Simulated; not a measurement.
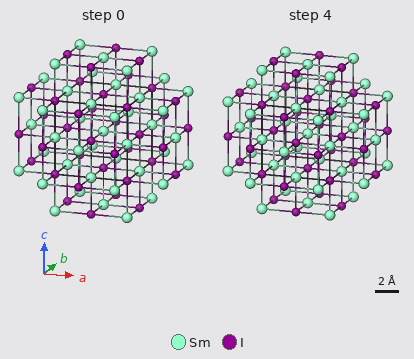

The structure of crystalline SmI (a generated structure, set up in Fm-3m) (coarse preliminary run) before (left) and after (right) a relaxation, at one scale.

A ball-and-stick model of the conventional cell (4 times the calculation's cell), seen slightly off an axis. Lengths and directions refer to the drawn axes.

Method: DFT PBE, scalar-relativistic, plane waves, PAW; 4f electrons in the core of a trivalent norm-conserving potential. (plane-wave cutoff 690 eV; k-point mesh 4 × 4 × 4; occupations gaussian; smearing width 0.1 eV; no spin polarisation; cell and atoms relaxed; force threshold 0.04 eV/Å; at most 70 steps)

Summarise the run.

Answer. The atoms keep their places relative to the cell (all moves are under 0.005 Å). The drawn cell changes as follows: a = b = c 6.681 → 6.297 Å (−5.7 %); the volume changes by −16.3 %. Near-neighbour distances that change, for instance: I–Sm 3.340 → 3.149 Å. The space group stays Fm-3m (No. 225). The energy falls by 110 meV per atom in 3 accepted moves (4 points after the start). All forces vanish by symmetry, so only the cell relaxes. Pressure: −4.81 GPa at the start and −0.06 GPa at the end. At 1 point the geometry stayed and the basis and grid were re-selected for the new cell (energy shift of less than 0.05 meV per atom at most each time).

Time and hardware: the PBE cell relaxation behind this (2 atoms in its input) took 12 s (wall time) on one thread of Arm Neoverse V1, with a peak memory of 0.35 GiB. Launch command: `dft run input.yaml --threads 1 --pin off --max-ram 2560MiB --backend cpu --events-out ev --progress --plain --runs-dir out`. The host was shared, so the time is rough. The program was a development build.
